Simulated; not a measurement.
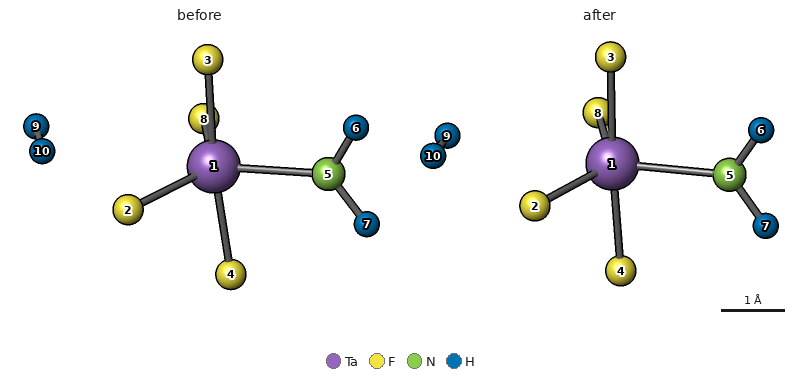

The structure of TaNH₄F₄ before (left) and after (right) a relaxation, at one scale.

Style: ball-and-stick. Shown at a tilt.

The run was meant to prepare an end point of a later path (reaction) calculation, from a guessed geometry; whether the relaxed structure still is that end point isn't judged here.

These are results of an electronic-structure code, RKS r2SCAN-D4/def2-SVP, not measurements.

The input:
```yaml
crystal:
  periodic: [false, false, false]
  atoms:
    - { symbol: Ta, position_ang: [-0.067456, 0.154386, 0.088734] }
    - { symbol: F, position_ang: [1.828892, 0.298551, 0.257101] }
    - { symbol: F, position_ang: [-0.295127, 0.358309, 1.95576] }
    - { symbol: F, position_ang: [0.078031, 0.128355, -1.797275] }
    - { symbol: "N", position_ang: [-1.031448, 1.839427, -0.112155] }
    - { symbol: H, position_ang: [-1.392724, 2.370896, 0.675899] }
    - { symbol: H, position_ang: [-1.224777, 2.278211, -1.008163] }
    - { symbol: F, position_ang: [-1.147417, -1.383191, 0.06839] }
    - { symbol: H, position_ang: [1.368918, -2.345149, 0.912315] }
    - { symbol: H, position_ang: [1.768208, -1.759894, 0.795695] }
basis:
  gaussian: { orbitals: def2-SVP }
hamiltonian:
  xc: r2scan
  dispersion: d4
relax:
  f_tol: 0.03
  max_steps: 50
output:
  orbitals: {}
```

Run as
```bash
dft run input.yaml --threads 4 --pin off --max-ram 5120MiB --backend cpu --events-out ev --progress --plain --runs-dir out
```

What changed between the two?

After 7 accepted moves (10 points after the start) the energy has fallen by 8.85 kJ/mol. The largest force component goes from 1.4 to 0.013 eV/Å. The line search rejected the trial steps at points 5, 6, 9 of the run, counted from 0. The forces were under the threshold at step 7 (counted from 0), but the run went on from there. H9 moves most after the best rigid fit: 0.33 Å. By element the largest moves are H 0.33 Å, F 0.24 Å, Ta 0.11 Å, N 0.04 Å. Some distances before and after: Ta1–H10 2.745 → 2.892 Å, Ta1–H9 2.998 → 2.888 Å, H9–H10 0.718 → 0.760 Å, Ta1–F2 1.909 → 1.884 Å. Bond angles that change, for instance: F2–Ta1–F8 129.3° → 132.2°, F3–Ta1–F4 174.0° → 176.7°.

Time and hardware: the r2SCAN-D4/def2-SVP relaxation behind this (10 atoms in its input) took 29 s of wall time on 4 threads of Arm Neoverse V2, with a peak memory of 0.22 GiB. The host was shared with other jobs. The program was a development build.
